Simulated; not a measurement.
## WS2 monolayer (2H): optical mode 5 A1' to A1 against strain, fitted and tested on a withheld row

System: WS2 monolayer (2H), 1 W and 2 S in the cell. From the study “WS2 monolayer (2H): modes against uniaxial strain along a, the zigzag direction, with the width clamped”.

Method: DFT PBEsol, scalar-relativistic, plane waves, PAW; PAW set soft_1. Settings shared by all rows: cutoff 420 eV, 12×12×1 k-mesh. The width is clamped, so the contraction across the strain that a free sheet shows is left out. These are harmonic frequencies at zero temperature: anharmonic shifts, linewidths and thermal expansion are left out. Spin-orbit coupling is left out, which can matter for the heavy elements here. The starting cell was built on a prototype and not taken from a measurement. The PAW files were made for PBE; the program adapts parts of them to the functional of the run, but their partial waves stay those of PBE, an approximation that was not tested in this session. Only the zone centre was solved, so an instability at another wavevector cannot show here.

Optical modes are counted from below at rest and tracked from member to member by their patterns, and modes that stay within 0.3 cm⁻¹ of each other stand once; the cell is clamped and the atoms are relaxed.

The table, with one value held back:

| strain (%) | optical mode 5 A1' to A1 (cm⁻¹) |
| --- | --- |
| -3 | ? |
| -2 | 417.98 |
| -1 | 417.06 |
| 0 | 416.22 |
| 1 | 415.46 |
| 2 | 414.79 |
| 3 | 414.22 |
| 4 | 413.73 |
| 5 | 413.32 |

**Question.** What optical mode 5 A1' to A1 should the row at strain = -3 % hold? Fit a suitable law to the other rows.

**Law.** A mode that keeps its pattern shifts smoothly with strain, linearly at first; a cubic holds the slope and its change. In symbols, ω = c0 + c1 x + c2 x² + c3 x³, x in %, with optical mode 5 A1' to A1 in cm⁻¹.

**Fit.** Least squares on 8 rows gives c0 = 416.217, c1 = -0.79692, c2 = 0.043117 and c3 = 1.0101e-4.

| strain (%) | computed | fit | computed − fit |
| --- | --- | --- | --- |
| -2 | 417.98 | 417.982 | -0.002 |
| -1 | 417.06 | 417.057 | 0.003 |
| 0 | 416.22 | 416.217 | 0.003 |
| 1 | 415.46 | 415.463 | -0.003 |
| 2 | 414.79 | 414.796 | -0.006 |
| 3 | 414.22 | 414.217 | 0.003 |
| 4 | 413.73 | 413.726 | 0.004 |
| 5 | 413.32 | 413.323 | -0.003 |

At zero strain the mode shifts by -0.797 cm⁻¹, or -0.191 %, for each percent of strain.

**Prediction.** At strain = -3 % the law predicts 418.993 cm⁻¹. The computed value is 418.97 cm⁻¹, 0.023 below the prediction (under 0.1 % of it). The row lies beyond the fitted rows, so this is an extrapolation. The miss is 6.1 times the rms residual of the fit, 0.004.

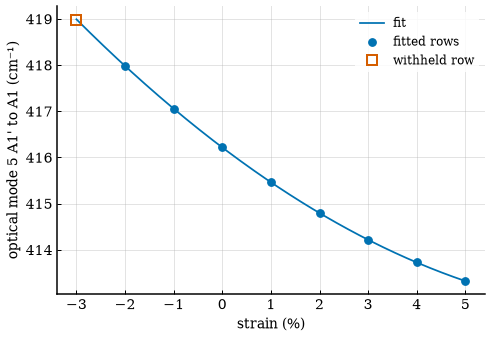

The rows, the fitted law and the withheld row.

Wall times in the study that this comes from, which may hold more runs than are used here (PBEsol, WS2, 3 atoms, k-mesh 12×12×1, cutoff 420 eV), all on 4 threads of Arm Neoverse V2, shared host:

| run | runs | wall time |
| --- | --- | --- |
| cell relaxation | 2 | 12 to 14 s each |
| DFPT phonons | 9 | 28 to 38 s each |
| relaxation of atoms | 8 | 20 to 34 s each |

[Hosts, paths, dates, database ids (printed as entryN), source tags and the programs' standing remarks are cut or masked in the printed files.]
